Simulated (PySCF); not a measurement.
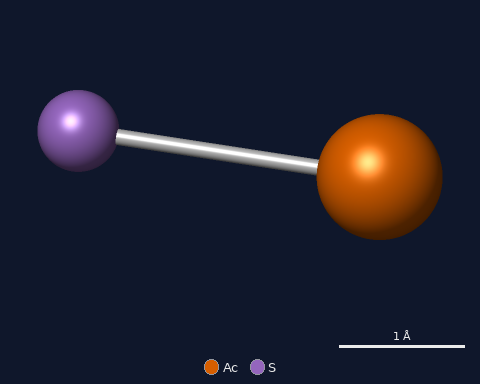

A diatomic species, drawn at its MN15/ANO-RCC-VDZP (UKS) bond length. Charge 0, doublet. Singly occupied orbitals: σ↑. Program: PySCF 2.14.0; spin-free X2C-1e, Gaussian nucleus.

Give the equilibrium distance, the harmonic wavenumber and the dissociation energy to ground-configuration atoms with CAM-B3LYP/ANO-RCC-VDZP (UKS); HF/ANO-RCC-VDZP (UHF); MN15/ANO-RCC-VDZP (UKS); PBE0/ANO-RCC-VDZP (UKS); r2SCAN/ANO-RCC-VDZP (UKS).

The species is AcS.

```json
{"level": "CAM-B3LYP/ANO-RCC-VDZP (UKS)", "r_e (Å)": "2.493", "ω_e (cm⁻¹)": "423", "D_e (eV)": "5.09"}
{"level": "HF/ANO-RCC-VDZP (UHF)", "r_e (Å)": "2.517", "ω_e (cm⁻¹)": "426", "D_e (eV)": "3.53"}
{"level": "MN15/ANO-RCC-VDZP (UKS)", "r_e (Å)": "2.478", "ω_e (cm⁻¹)": "421", "D_e (eV)": "5.08"}
{"level": "PBE0/ANO-RCC-VDZP (UKS)", "r_e (Å)": "2.486", "ω_e (cm⁻¹)": "422", "D_e (eV)": "5.35"}
{"level": "r2SCAN/ANO-RCC-VDZP (UKS)", "r_e (Å)": "2.499", "ω_e (cm⁻¹)": "414", "D_e (eV)": "5.44"}
```
